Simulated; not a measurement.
A series of calculations on BPN2H8

## 1. Relaxation

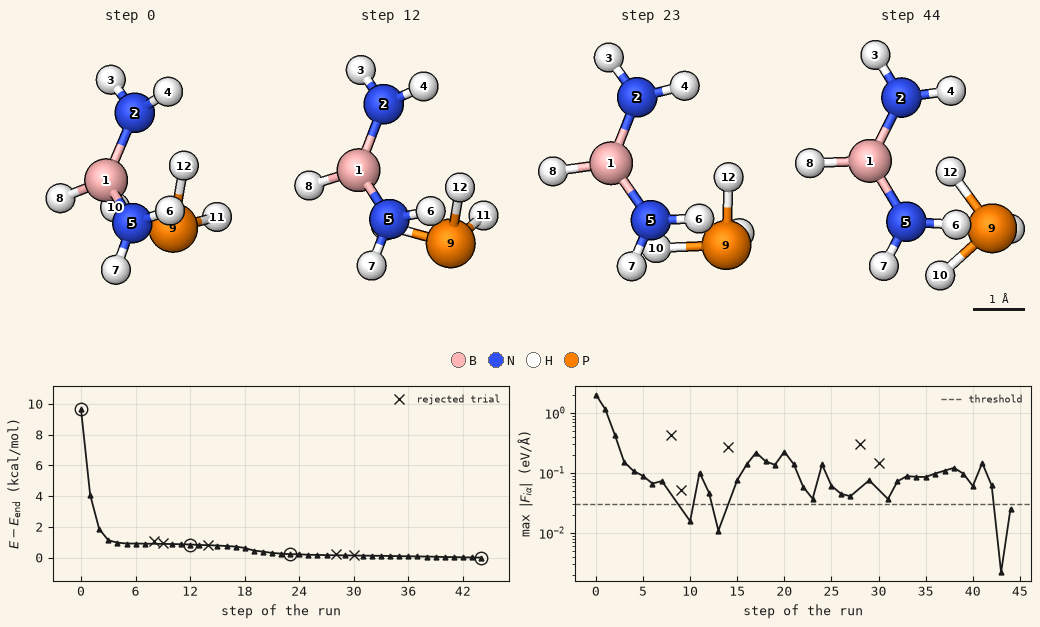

Frames of a relaxation of BPN2H8, marked on the history of the run. The picture is a ball-and-stick view, seen from a free direction.

The run was meant to prepare an end point of a later path (reaction) calculation, from a guessed geometry; whether the relaxed structure still is that end point isn't judged here.

Computed with RHF/6-31G* in the program.

The input:
```yaml
crystal:
  periodic: [false, false, false]
  atoms:
    - { symbol: B, position_ang: [0.133675, -0.205821, 0.092684] }
    - { symbol: "N", position_ang: [0.109565, -0.567673, 1.527243] }
    - { symbol: H, position_ang: [-0.748985, -0.7544, 1.992165] }
    - { symbol: H, position_ang: [0.901197, -0.959037, 1.989547] }
    - { symbol: "N", position_ang: [1.327786, -0.174668, -0.643624] }
    - { symbol: H, position_ang: [2.216663, -0.424944, -0.268637] }
    - { symbol: H, position_ang: [1.362412, 0.137363, -1.586141] }
    - { symbol: H, position_ang: [-0.89707, 0.09104, -0.42644] }
    - { symbol: P, position_ang: [-0.353785, 2.760669, 0.945448] }
    - { symbol: H, position_ang: [-1.73617, 2.513533, 0.901597] }
    - { symbol: H, position_ang: [-0.436243, 3.757236, 1.934291] }
    - { symbol: H, position_ang: [-0.055344, 1.685003, 1.808469] }
basis:
  gaussian: { orbitals: "6-31G*" }
hamiltonian:
  xc: hf
relax:
  f_tol: 0.03
  max_steps: 50
```

Command:
```bash
dft run input.yaml --threads 1 --pin off --max-ram 2048MiB --backend cpu --events-out ev --progress --plain --runs-dir out
```

What happens along the run?

Answer. H10 moves most after the best rigid fit: 1.67 Å. By element the largest moves are H 1.67 Å, P 0.79 Å, N 0.70 Å, B 0.66 Å. Some distances before and after: B1–N2 1.480 → 1.412 Å, B1–N5 1.403 → 1.413 Å. Over 39 accepted moves (44 points after the start) the energy falls by 9.64 kcal/mol. Largest force component: 2 eV/Å at the start, 0.026 eV/Å at the end. The line search rejected the trial steps at points 8, 9, 14, 28, 30 of the run, counted from 0. The forces were under the threshold at step 10 (counted from 0), but the run went on from there. Cost: 59 s on 1 thread of Arm Neoverse V2, with other jobs on the host, peak memory 0.14 GiB. From step 0 to 12: P9 moves most (0.78 Å), energy −8.79 kcal/mol. From step 12 to 23: H6 moves most (0.89 Å), energy −0.63 kcal/mol. From step 23 to 44: H12 moves most (0.81 Å), energy −0.22 kcal/mol.

Limits of the set-up: the start holds two separate molecules, 2.3 Å apart at their closest, whose relative position is a soft coordinate and is computed without a dispersion correction; Hartree-Fock leaves out electron correlation.

## 2. Relaxation

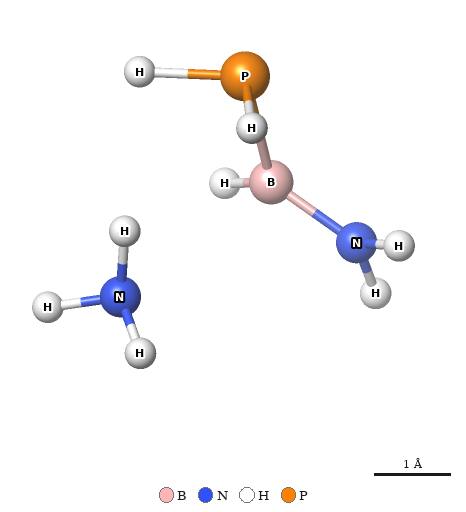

Starting structure of BPN2H8. The picture is a ball-and-stick view, seen at a tilt.

The run was meant to prepare an end point of a later path (reaction) calculation, from a guessed geometry; whether the relaxed structure still is that end point isn't judged here.

All numbers below come from an electronic-structure code, RHF/6-31G*.

The input:
```yaml
crystal:
  periodic: [false, false, false]
  atoms:
    - { symbol: B, position_ang: [-0.021202, 0.55205, -0.426235] }
    - { symbol: "N", position_ang: [-0.136885, -0.134904, 2.240933] }
    - { symbol: H, position_ang: [-0.857877, -0.553726, 2.800255] }
    - { symbol: H, position_ang: [0.728301, -0.241077, 2.736958] }
    - { symbol: "N", position_ang: [1.288185, 0.232714, -0.788251] }
    - { symbol: H, position_ang: [1.539574, -0.675741, -1.108968] }
    - { symbol: H, position_ang: [2.070521, 0.833412, -0.653144] }
    - { symbol: H, position_ang: [-0.894458, -0.228578, -0.624609] }
    - { symbol: P, position_ang: [-0.489448, 2.366523, 0.017869] }
    - { symbol: H, position_ang: [-1.549233, 2.153221, 0.909134] }
    - { symbol: H, position_ang: [0.482442, 2.685515, 0.982395] }
    - { symbol: H, position_ang: [-0.33622, 0.868891, 2.180262] }
basis:
  gaussian: { orbitals: "6-31G*" }
hamiltonian:
  xc: hf
relax:
  f_tol: 0.03
  max_steps: 50
```

Command:
```bash
dft run input.yaml --threads 1 --pin off --max-ram 2048MiB --backend cpu --events-out ev --progress --plain --runs-dir out
```

Where does the relaxation end?

H12 moves most after the best rigid fit: 1.08 Å. By element the largest moves are H 1.08 Å, N 0.62 Å, P 0.46 Å, B 0.26 Å. Near-neighbour distances that change, for instance: N2–H12 1.025 → 1.002 Å, B1–P9 1.926 → 1.947 Å, B1–N5 1.396 → 1.390 Å. Over 31 accepted moves (35 points after the start) the energy falls by 4.86 kcal/mol. The largest force component goes from 1.3 to 0.019 eV/Å. The line search rejected the trial steps at points 10, 11, 21, 34 of the run, counted from 0. The forces were under the threshold at step 12 (counted from 0), but the run went on from there.

History of the run:

| step | E − E(0), kcal/mol | largest force component, eV/Å | note |
| --- | --- | --- | --- |
| 0 | 0.00 | 1.2766 |  |
| 1 | -2.72 | 0.4539 |  |
| 2 | -3.67 | 0.4008 |  |
| 3 | -4.31 | 0.1594 |  |
| 4 | -4.57 | 0.1814 |  |
| 5 | -4.69 | 0.1690 |  |
| 6 | -4.71 | 0.1604 |  |
| 7 | -4.74 | 0.0602 |  |
| 8 | -4.75 | 0.0559 |  |
| 9 | -4.75 | 0.0553 |  |
| 10 | -4.74 | 0.1650 | rejected |
| 11 | -4.30 | 0.5793 | rejected |
| 13 | -4.76 | 0.1040 |  |
| 14 | -4.77 | 0.0329 |  |
| 15 | -4.78 | 0.0332 |  |
| 17 | -4.79 | 0.1290 |  |
| 18 | -4.80 | 0.0456 |  |
| 19 | -4.80 | 0.0541 |  |
| 21 | -4.79 | 0.2782 | rejected |
| 22 | -4.82 | 0.0343 |  |
| 23 | -4.82 | 0.0798 |  |
| 24 | -4.83 | 0.0523 |  |
| 26 | -4.84 | 0.0845 |  |
| 27 | -4.84 | 0.0382 |  |
| 28 | -4.84 | 0.0376 |  |
| 30 | -4.85 | 0.0059 |  |
| 31 | -4.85 | 0.0715 |  |
| 32 | -4.86 | 0.0304 |  |
| 34 | -4.86 | 0.0775 | rejected |
| 35 | -4.86 | 0.0190 |  |

The structure at the end:

```xyz
12

B     0.0144    0.6746   -0.6580
N    -0.1256   -0.3115    2.8348
H    -0.9546   -0.8607    2.7072
H     0.4325   -0.7707    3.5300
N     1.3173    0.3650   -1.0302
H     1.6100   -0.5707   -1.2041
H     2.0610    1.0258   -1.0704
H    -0.7961   -0.1965   -0.6191
P    -0.5836    2.5100   -0.4045
H    -1.3046    2.3430    0.7872
H     0.5623    3.0788    0.1778
H    -0.4093    0.5711    3.2159
```

After the run, drawn alike:

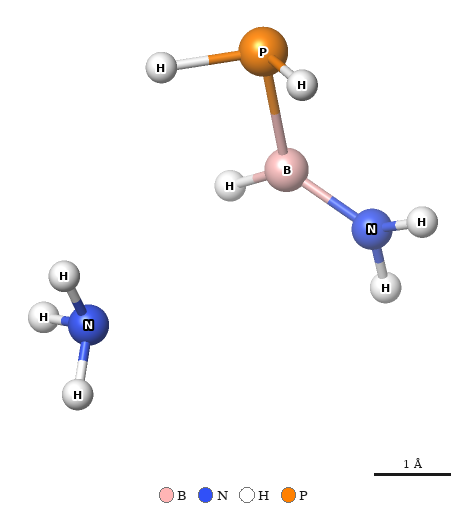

Limits of the set-up: Hartree-Fock leaves out electron correlation.

## 3. Path

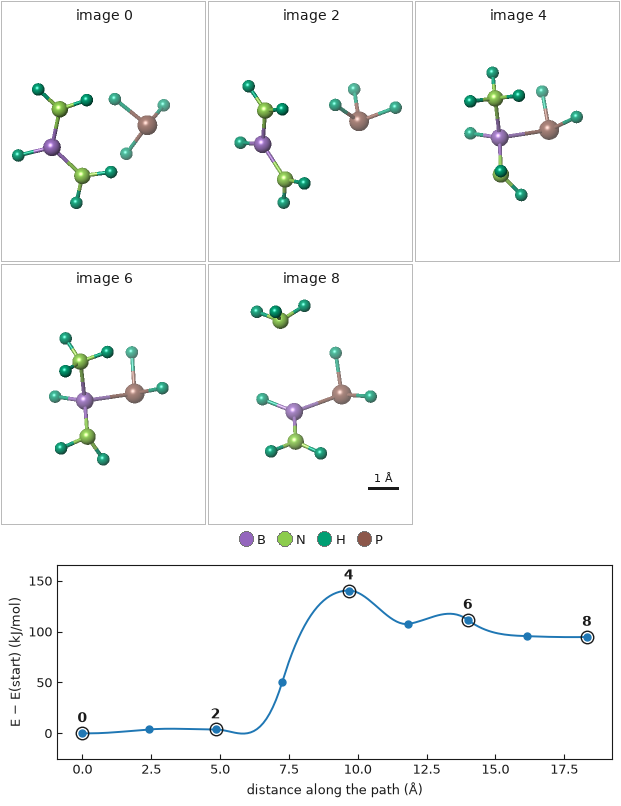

A search for the minimum-energy path of BPN2H8, made up at the start of BN2H5 and PH3 by the nudged elastic band. Images are numbered from 0 (start) to 8 (end). The picture is a ball-and-stick view, seen from a free direction.

Method: RHF/6-31G* in the program. Set-up: 7 movable images; climbing image; force threshold 0.05 eV/Å; iteration limit 60; starting path through a guess of the saddle point.

Q: Describe the mechanism and the energy profile.

A: The energy climbs by 140.5 kJ/mol to image 4 and then falls by 45.7 kJ/mol, so the end point sits at +94.7 kJ/mol. The path has more than one stage, and so few images may leave a stage unresolved. Breaking: B–N (1.41 → 3.63 Å), H–P (1.40 → 4.11 Å). Forming: B–P (4.29 → 1.95 Å), H–N (3.68 → 1.00 Å). The band converged in 60 iterations. The largest component of the band force went from 53 to 0.048 eV/Å. The climbing image converged on the top of the path. Its vibrational analysis gives one imaginary mode (405i cm⁻¹), as a transition state must have.

Limits of the set-up: the start holds two separate molecules, 3.4 Å apart at their closest, whose relative position is a soft coordinate and is computed without a dispersion correction; Hartree-Fock leaves out electron correlation.

The run took 8.6 min on 1 thread of Arm Neoverse V2, on a shared host, peak memory 0.18 GiB.
